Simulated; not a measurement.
# Stretching a chain: zigzag Rh chain

Runs of a zigzag Rh chain, by PBE; each point is a run of its own.

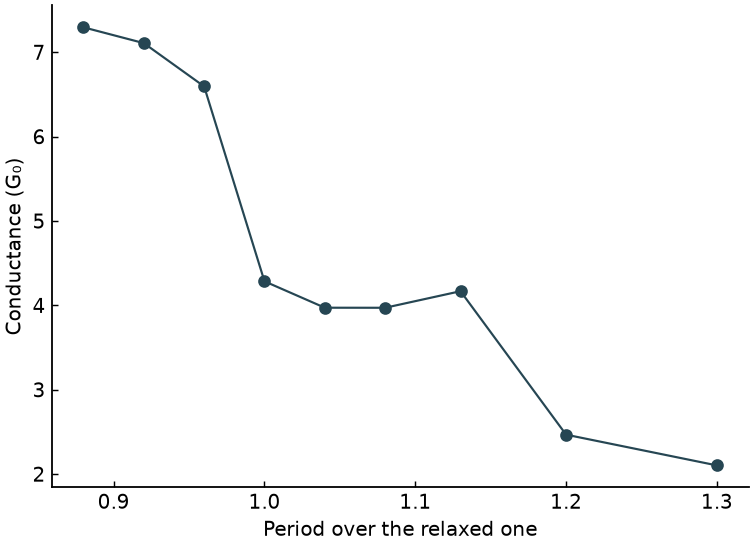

At the relaxed period the conductance is 4.29 G₀; squeezed to 0.88 of it the chain has 7.30 and drawn out to 1.30 it has 2.10. The sizes of the chain's magnetic moments add up to 0.1 μB a cell at 0.88 and 3.1 at 1.3. They change most between 0.96 and 1, from 1.4 to 2.8 μB, where the conductance goes from 6.59 to 4.29 G₀; runs started from other moments may change elsewhere. The atoms stay evenly spaced along the axis here, where a real chain might bend, pair up or break. The values count the open channels of a perfect chain, without contacts. Thermal smearing or an odd number of channels over both spins keeps some of them from being whole numbers.

```
Period over the relaxed one  Conductance (G₀)
                       0.88              7.30
                       0.92              7.11
                       0.96              6.59
                          1              4.29
                       1.04              3.97
                       1.08              3.97
                       1.13              4.17
                        1.2              2.47
                        1.3              2.10
```

Unless a measurement is named, the values are calculated.

Measured cost of this study's runs, whether or not they are used above (SCF and transmission, PBE, spin-polarised, Rh, 2 atoms, cutoff 420 eV), all on 4 threads of Arm Neoverse V2, shared host:

| k-mesh | wall time |
| --- | --- |
| 1×1×36 | 64 s |
| 1×1×35 | 53 s |
| 1×1×33 | 65 s |
| 1×1×32 | 66 s |
| 1×1×31 | 63 s |
| 1×1×30 | 61 s |
| 1×1×28 | 47 s |
| 1×1×27 | 51 s |
| 1×1×25 | 52 s |
